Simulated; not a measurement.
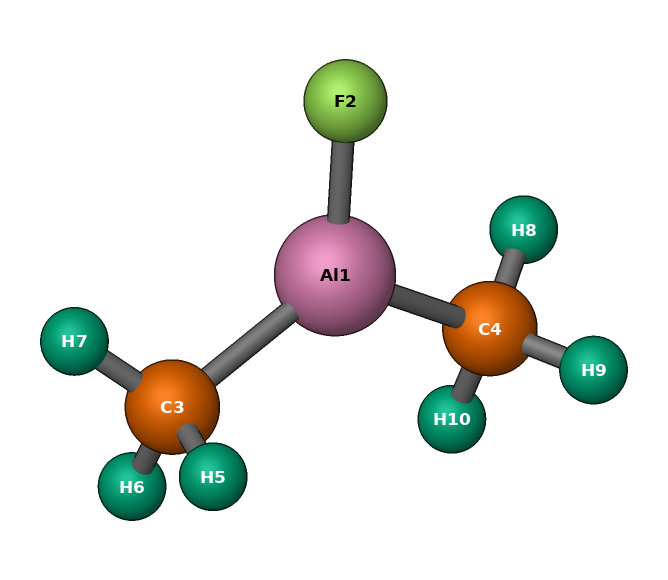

The questions are on Mulliken charges. The computed geometry is a stationary point of PBE0-D4/def2-TZVP, a saddle point of order 1. Properties computed with RKS PBE0-D4/def2-TZVP.

Which atom carries the highest charge (most positive or least negative)?

Answer. Al1 (0.72 e).

And the lowest?

Answer. C3, C4 (−0.62 e).

Give the Mulliken charges atom by atom.

| atom | value (e) |
| --- | --- |
| Al1 | 0.72 |
| F2 | −0.36 |
| C3 | −0.62 |
| C4 | −0.62 |
| H5 | 0.14 |
| H6 | 0.14 |
| H7 | 0.15 |
| H8 | 0.15 |
| H9 | 0.14 |
| H10 | 0.14 |

Mulliken values depend strongly on the basis set and can even reverse the polarity of a bond.

Timing: the PBE0-D4/def2-TZVP vibrational analysis behind this (10 atoms in its input) needed 42 s of wall time on 8 threads of Arm Neoverse V1. The host was shared, and the program was a development build.
